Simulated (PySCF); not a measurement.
NMR shielding calculation, with input and output: C$_{7}$H$_{6}$FN

The run: NMR shielding calculation of C$_{7}$H$_{6}$FN. Method and program: GIAO PBE0/pcSseg-1 NMR shielding, non-relativistic, gas phase (PySCF 2.14.0).

The geometry comes from this level: GFN2-xTB, MD frame at 425 fs, 400 K. It belongs to a series of runs on one base structure; here: MD frame at 425 fs, 400 K. Figures and captions count atoms from 1; the log counts them from 0 in places.

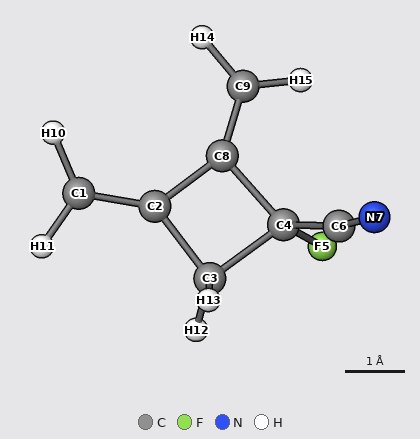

The input geometry (ball-and-stick view, seen at a tilt; atoms are numbered from 1 in the order of the input). Bond lengths as drawn: C–C 1.32 to 1.58 Å, C–F 1.41 Å, C–H 1.01 to 1.13 Å and C–N 1.12 Å.

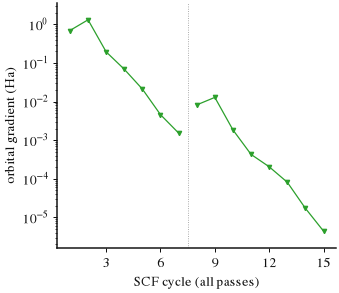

Convergence of the self-consistent field: orbital gradient against the SCF cycle. The dotted line marks the change from a coarse to the final integration grid. The first 7 cycles use a coarse grid, the final grid takes over at cycle 8, and the field converges after 15 cycles in all.

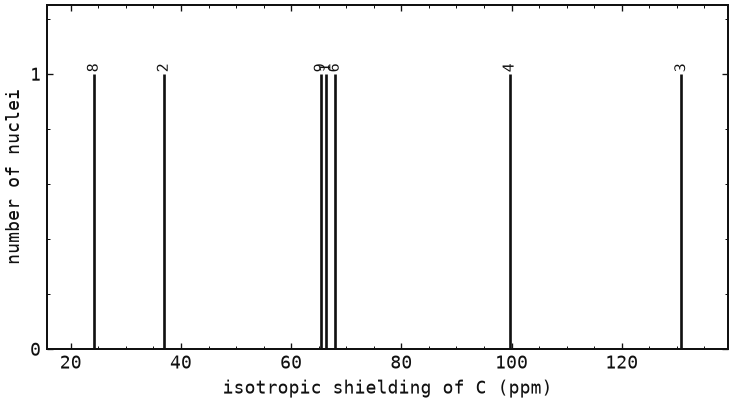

Isotropic shieldings of the carbon nuclei in this fixed geometry, labelled by atom number; shielding grows to the right, so chemical shift grows to the left. The least shielded is C8 (24.2 ppm), the most shielded C3 (130.8 ppm).

The input that produced these results follows, with the program's output.

Input file:
```
{"job": {"kind": "nmr", "xc": "PBE0", "basis": "pcSseg-1", "pop": false}, "charge": 0, "multiplicity": 1}
C     -0.989000     1.994100     0.989900
C     -0.724400     0.905100     0.282500
C     -1.223300     0.306900    -1.045800
C     -0.308100    -0.968100    -0.834000
F      0.653400    -1.148400    -1.850900
C     -1.121000    -2.149500    -0.736400
N     -1.769700    -3.014400    -0.435900
C      0.169300    -0.252100     0.474600
C      1.187900    -0.721100     1.168100
H     -0.705700     2.110800     2.076400
H     -1.675400     2.731300     0.518000
H     -1.128800     0.907500    -1.957900
H     -2.332000     0.105100    -0.915300
H      1.446500    -0.280300     2.124400
H      1.584000    -1.582800     0.832300
```

The first line tells a small driver script what to run in PySCF; the rest is the geometry in Å.

Launch command:
```bash
OMP_NUM_THREADS=1 python <driver script> task.json out
```

The program's output:
```
coarse grid: 13472 points
cycle   1  E = -424.1299722088  dE =  1.400e+00  |g| = 6.973e-01  |ddm| = 3.845e+00
cycle   2  E = -423.8872477765  dE =  2.427e-01  |g| = 1.320e+00  |ddm| = 1.581e+00
cycle   3  E = -424.2229034137  dE = -3.357e-01  |g| = 1.950e-01  |ddm| = 1.077e+00
cycle   4  E = -424.2306043806  dE = -7.701e-03  |g| = 6.915e-02  |ddm| = 1.859e-01
cycle   5  E = -424.2314849786  dE = -8.806e-04  |g| = 2.117e-02  |ddm| = 6.116e-02
cycle   6  E = -424.2315712378  dE = -8.626e-05  |g| = 4.601e-03  |ddm| = 2.341e-02
cycle   7  E = -424.2315755576  dE = -4.320e-06  |g| = 1.535e-03  |ddm| = 5.654e-03
final grid: 133288 points
cycle   8  E = -424.2932466777  dE = -3.094e-05  |g| = 8.233e-03  |ddm| = 4.525e-02
cycle   9  E = -424.2932269114  dE =  1.977e-05  |g| = 1.289e-02  |ddm| = 2.135e-02
cycle  10  E = -424.2932622780  dE = -3.537e-05  |g| = 1.853e-03  |ddm| = 1.279e-02
cycle  11  E = -424.2932630384  dE = -7.604e-07  |g| = 4.294e-04  |ddm| = 1.549e-03
cycle  12  E = -424.2932630731  dE = -3.464e-08  |g| = 2.053e-04  |ddm| = 4.738e-04
cycle  13  E = -424.2932630807  dE = -7.637e-09  |g| = 8.165e-05  |ddm| = 1.822e-04
cycle  14  E = -424.2932630820  dE = -1.303e-09  |g| = 1.721e-05  |ddm| = 6.438e-05
cycle  15  E = -424.2932630821  dE = -5.400e-11  |g| = 4.421e-06  |ddm| = 1.924e-05
converged SCF energy = -424.2932630821

GIAO shielding tensors (ppm)
atom      isotropic    diamagn.    paramagn.     s11        s22        s33       span
  0 C       66.396     253.779    -187.383    -39.676     75.933    162.932    202.608
  1 C       36.887     259.966    -223.079    -71.815     43.832    138.642    210.456
  2 C      130.799     249.594    -118.795    114.992    119.937    157.468     42.476
  3 C       99.657     240.835    -141.178     56.897     89.671    152.402     95.504
  4 F      348.189     472.955    -124.766    305.075    336.494    403.000     97.925
  5 C       67.933     263.918    -195.985    -50.507    -41.497    295.804    346.311
  6 N      -41.597     339.923    -381.520   -206.934   -172.062    254.206    461.140
  7 C       24.196     258.983    -234.787    -83.640     48.076    108.153    191.794
  8 C       65.373     254.580    -189.207    -46.293     67.479    174.934    221.227
  9 H       24.582      29.041      -4.459     22.174     23.504     28.068      5.895
 10 H       25.631      28.067      -2.437     22.927     24.123     29.842      6.914
 11 H       27.636      28.645      -1.009     24.955     26.717     31.235      6.280
 12 H       27.247      28.620      -1.373     24.029     27.293     30.417      6.388
 13 H       25.623      30.430      -4.808     22.752     24.758     29.358      6.606
 14 H       26.734      32.737      -6.003     21.680     26.413     32.111     10.431
```

Summary:

```json
{"quantity": "outcome", "value": "converged"}
{"quantity": "total energy", "value": "−424.293263 hartree"}
{"quantity": "HOMO", "value": "−7.56 eV"}
{"quantity": "LUMO", "value": "−2.06 eV"}
{"quantity": "dipole moment", "value": "3.74 D"}
{"quantity": "isotropic shielding, C", "value": "24.2 to 130.8 ppm"}
{"quantity": "isotropic shielding, F", "value": "348.2 ppm"}
{"quantity": "isotropic shielding, N", "value": "−41.6 ppm"}
{"quantity": "isotropic shielding, H", "value": "24.6 to 27.6 ppm"}
{"quantity": "hardware", "value": "1 CPU thread, shared host"}
{"quantity": "wall time", "value": "60 s"}
{"quantity": "peak memory", "value": "0.83 GiB"}
```

Hardware: one thread of AMD EPYC. The machine was shared with other jobs.
